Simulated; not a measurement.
## CH₂BCl: geometry relaxation

System: CH₂BCl, SMILES C=BCl.
Method: RHF/def2-SVPD.

Figures and captions count atoms from 1; the log counts them from 0 in places.

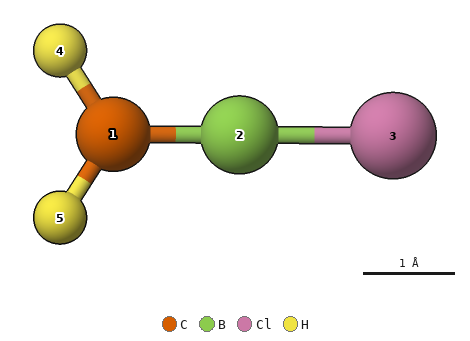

The starting structure (ball-and-stick view, seen on its broad side; atoms are numbered from 1 in the order of the input). Bond lengths as drawn: B–C 1.39 Å, B–Cl 1.70 Å and C–H 1.10 Å.

## Input file
```yaml
crystal:
  periodic: [false, false, false]
  atoms:
    - { symbol: C, position_ang: [-0.455555, -0.402098, 0.262766] }
    - { symbol: B, position_ang: [0.503612, 0.444419, -0.290699] }
    - { symbol: Cl, position_ang: [1.671686, 1.47588, -0.964471] }
    - { symbol: H, position_ang: [-1.353359, -0.71477, -0.290774] }
    - { symbol: H, position_ang: [-0.366394, -0.803421, 1.283188] }
basis:
  gaussian: { orbitals: def2-SVPD }
hamiltonian:
  xc: hf
output:
  forces: true
relax:
  f_tol: 0.003
  max_steps: 120
```

Hardware: 1 thread of Arm Neoverse V2, 112 GiB of memory available, shared host.

Command:
```bash
dft run input.yaml --threads 1 --pin off --max-ram 2560MiB --backend cpu --events-out ev --progress --plain --runs-dir out
```

## Output
```
The last accepted step is kept in [file] (removed where the run ends without a failure and the disk answers)
Engine: dft, aarch64-unknown-linux-gnu
Functional definition: HF
  exchange = exact_x
  correlation = 0
888 factors; integrals over basis functions are off by at most 2.0e-4 eV
mean field evaluation 1: about -14229.3491 eV, gradient 2.8e1 eV
mean field evaluation 2: about -14229.3492 eV, gradient 2.8e1 eV
mean field evaluation 4: about -14231.6681 eV, gradient 2.6e0 eV
mean field evaluation 8: about -14231.7304 eV, gradient 6.4e-5 eV
mean field -14231.73038660 eV, -523.0064450943 hartree, gradient 1.2e-5 eV, S^2 0.000000; 0 other end points of the search recorded, 0 dependent functions left out
the calculation of the forces begins
reference -14231.73038660 eV, -523.0064450943 hartree; 15, 15 occupied and 68, 68 virtual orbitals, 888 factors
relax step   1: F+E_penalty+E_count = -14231.73038660 eV  Δ(F+E_penalty+E_count) = +0.000e0 eV  max|allowed force component| = 5.934e-1 eV/Å  Δτ_max = 0.0000 Å  (30 SCF iters, accepted)
these checks for a lower state are left out or cut short: starts, cluster_reference, orbital_swaps, neighbouring_geometries, increment
888 factors; integrals over basis functions are off by at most 1.8e-4 eV
mean field evaluation 16: about -14231.7465 eV, gradient 2.5e-5 eV
mean field -14231.74649556 eV, -523.0070370876 hartree, gradient 2.5e-5 eV, S^2 0.000000; 0 other end points of the search recorded, 0 dependent functions left out
the calculation of the forces begins
reference -14231.74649556 eV, -523.0070370876 hartree; 15, 15 occupied and 68, 68 virtual orbitals, 888 factors
relax step   2: F+E_penalty+E_count = -14231.74649556 eV  Δ(F+E_penalty+E_count) = -1.611e-2 eV  max|allowed force component| = 1.296e-1 eV/Å  Δτ_max = 0.0143 Å  (23 SCF iters, accepted)
these checks for a lower state are left out or cut short: starts, cluster_reference, orbital_swaps, neighbouring_geometries, increment
888 factors; integrals over basis functions are off by at most 1.7e-4 eV
mean field -14231.74635760 eV, -523.0070320177 hartree, gradient 9.8e-6 eV, S^2 0.000000; 0 other end points of the search recorded, 0 dependent functions left out
the calculation of the forces begins
reference -14231.74635760 eV, -523.0070320177 hartree; 15, 15 occupied and 68, 68 virtual orbitals, 888 factors
relax step   3: F+E_penalty+E_count = -14231.74635760 eV  Δ(F+E_penalty+E_count) = +1.380e-4 eV  max|allowed force component| = 9.845e-2 eV/Å  Δτ_max = 0.0126 Å  (23 SCF iters, rejected (line search))
these checks for a lower state are left out or cut short: starts, cluster_reference, orbital_swaps, neighbouring_geometries, increment
888 factors; integrals over basis functions are off by at most 1.8e-4 eV
mean field -14231.74679962 eV, -523.0070482616 hartree, gradient 1.1e-5 eV, S^2 0.000000; 0 other end points of the search recorded, 0 dependent functions left out
the calculation of the forces begins
reference -14231.74679962 eV, -523.0070482616 hartree; 15, 15 occupied and 68, 68 virtual orbitals, 888 factors
relax step   4: F+E_penalty+E_count = -14231.74679962 eV  Δ(F+E_penalty+E_count) = -3.041e-4 eV  max|allowed force component| = 1.396e-1 eV/Å  Δτ_max = 0.0040 Å  (23 SCF iters, accepted)
these checks for a lower state are left out or cut short: starts, cluster_reference, orbital_swaps, neighbouring_geometries, increment
888 factors; integrals over basis functions are off by at most 1.7e-4 eV
mean field -14231.74429965 eV, -523.0069563893 hartree, gradient 1.7e-5 eV, S^2 0.000000; 0 other end points of the search recorded, 0 dependent functions left out
the calculation of the forces begins
reference -14231.74429965 eV, -523.0069563893 hartree; 15, 15 occupied and 68, 68 virtual orbitals, 888 factors
relax step   5: F+E_penalty+E_count = -14231.74429965 eV  Δ(F+E_penalty+E_count) = +2.500e-3 eV  max|allowed force component| = 4.634e-1 eV/Å  Δτ_max = 0.0081 Å  (23 SCF iters, rejected (line search))
these checks for a lower state are left out or cut short: starts, cluster_reference, orbital_swaps, neighbouring_geometries, increment
888 factors; integrals over basis functions are off by at most 1.8e-4 eV
mean field evaluation 32: about -14231.7470 eV, gradient 4.1e-1 eV
mean field -14231.74729424 eV, -523.0070664384 hartree, gradient 1.7e-5 eV, S^2 0.000000; 0 other end points of the search recorded, 0 dependent functions left out
the calculation of the forces begins
reference -14231.74729424 eV, -523.0070664384 hartree; 15, 15 occupied and 68, 68 virtual orbitals, 888 factors
relax step   6: F+E_penalty+E_count = -14231.74729424 eV  Δ(F+E_penalty+E_count) = -4.946e-4 eV  max|allowed force component| = 1.430e-3 eV/Å  Δτ_max = 0.0040 Å  (24 SCF iters, accepted)
```

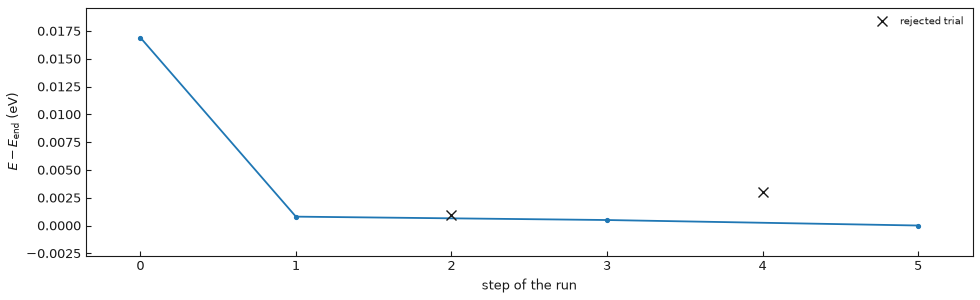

Progress of the relaxation, step by step (the first geometry is step 0 here and step 1 in the log).

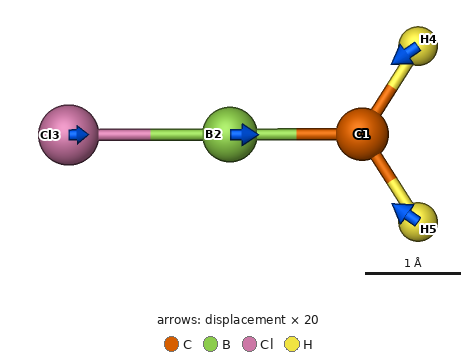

The starting structure with the displacements as blue arrows, magnified 20 times (ball-and-stick view, seen at an oblique angle). The two geometries are laid on each other by the best rigid fit. Over 5 geometry steps the energy falls by 0.017 eV. Largest force component: 0.59 eV/Å at the start, 0.0014 eV/Å at the end. The line search rejected the trial steps at points 2, 4 (counted from 0) and went back. The largest moves after the best rigid fit, 0.018 Å, are those of H4 and H5. By element the largest moves are H 0.018 Å, B 0.016 Å, Cl 0.011 Å, C 0.002 Å. Among the contacts that change: C1–H4 1.100 → 1.083 Å, C1–B2 1.394 → 1.380 Å, B2–Cl3 1.698 → 1.702 Å. (Atoms are counted from 1 in the order of the input.)

```
888 factors; integrals over basis functions are off by at most 1.8e-4 eV
mean field -14231.74729424 eV, -523.0070664384 hartree, gradient 1.7e-5 eV, S^2 0.000000; 1 other end points of the search recorded, 0 dependent functions left out
the calculation of the forces begins
reference -14231.74729424 eV, -523.0070664384 hartree; 15, 15 occupied and 68, 68 virtual orbitals, 888 factors
Total energy: -14231.74729424 eV, -523.0070664384 hartree
Atom 0 at    -0.456954    -0.403467     0.263714 Å, force    -0.001366    -0.001175     0.000731 eV/Å
Atom 1 at     0.492796     0.435077    -0.284325 Å, force     0.001083     0.000998    -0.000635 eV/Å
Atom 2 at     1.664045     1.469249    -0.960270 Å, force    -0.001059    -0.000978     0.000662 eV/Å
Atom 3 at    -1.337969    -0.706449    -0.288144 Å, force    -0.000047     0.000600    -0.001430 eV/Å
Atom 4 at    -0.361928    -0.794400     1.269034 Å, force     0.001389     0.000555     0.000672 eV/Å
Dipole moment:     0.085932     0.075871    -0.049582 e Å
```

## Trajectory as extended XYZ (Å, eV, eV/Å), 6 frames, from step=1 to step=6
```
5
Properties=species:S:1:pos:R:3:forces:R:3 step=1 energy=-14231.73039
C    -0.4556   -0.4021    0.2628   -0.0238  -0.0223   0.0146
B     0.5036    0.4444   -0.2907   -0.5934  -0.5225   0.3423
Cl    1.6717    1.4759   -0.9645    0.0807   0.0708  -0.0466
H    -1.3534   -0.7148   -0.2908    0.5303   0.2135   0.2625
H    -0.3664   -0.8034    1.2832    0.0063   0.2605  -0.5728
5
Properties=species:S:1:pos:R:3:forces:R:3 step=2 energy=-14231.74650
C    -0.4557   -0.4025    0.2628   -0.0534  -0.0452   0.0315
B     0.4954    0.4371   -0.2860   -0.1296  -0.1138   0.0747
Cl    1.6647    1.4698   -0.9605    0.0533   0.0465  -0.0309
H    -1.3410   -0.7083   -0.2877    0.1179   0.0515   0.0469
H    -0.3635   -0.7961    1.2713    0.0118   0.0609  -0.1222
5
Properties=species:S:1:pos:R:3:forces:R:3 step=3 energy=-14231.74636 accepted=F
C    -0.4627   -0.3932    0.2678    0.0370  -0.0985  -0.0284
B     0.4908    0.4390   -0.2829   -0.0210  -0.0015   0.0130
Cl    1.6660    1.4653   -0.9615    0.0152   0.0247  -0.0082
H    -1.3348   -0.7117   -0.2896   -0.0192   0.0380   0.0059
H    -0.3593   -0.7994    1.2663   -0.0120   0.0372   0.0177
5
Properties=species:S:1:pos:R:3:forces:R:3 step=4 energy=-14231.74680
C    -0.4559   -0.4026    0.2633   -0.1099  -0.0982   0.0621
B     0.4929    0.4345   -0.2843    0.1396   0.1261  -0.0799
Cl    1.6665    1.4719   -0.9619   -0.0859  -0.0773   0.0496
H    -1.3388   -0.7079   -0.2861    0.0343   0.0239  -0.0054
H    -0.3646   -0.7960    1.2690    0.0219   0.0255  -0.0264
5
Properties=species:S:1:pos:R:3:forces:R:3 step=5 energy=-14231.74430 accepted=F
C    -0.4615   -0.4076    0.2664    0.4634   0.4106  -0.2648
B     0.4943    0.4370   -0.2850   -0.2848  -0.2551   0.1639
Cl    1.6671    1.4717   -0.9623   -0.0482  -0.0412   0.0282
H    -1.3376   -0.7065   -0.2879   -0.1244  -0.0525  -0.0566
H    -0.3623   -0.7947    1.2688   -0.0061  -0.0618   0.1292
5
Properties=species:S:1:pos:R:3:forces:R:3 step=6 energy=-14231.74729
C    -0.4570   -0.4035    0.2637   -0.0014  -0.0012   0.0007
B     0.4928    0.4351   -0.2843    0.0011   0.0010  -0.0006
Cl    1.6640    1.4692   -0.9603   -0.0011  -0.0010   0.0007
H    -1.3380   -0.7064   -0.2881    0.0000   0.0006  -0.0014
H    -0.3619   -0.7944    1.2690    0.0014   0.0006   0.0007
```

## Key numbers

| quantity | value |
| --- | --- |
| outcome | converged |
| total energy | −14231.7473 eV |
| mean-field energy | −14231.7473 eV |
| largest force (length of the vector) at the end | 0.002 eV/Å |
| wall time | 7.9 s |
| peak memory | 0.14 GiB |
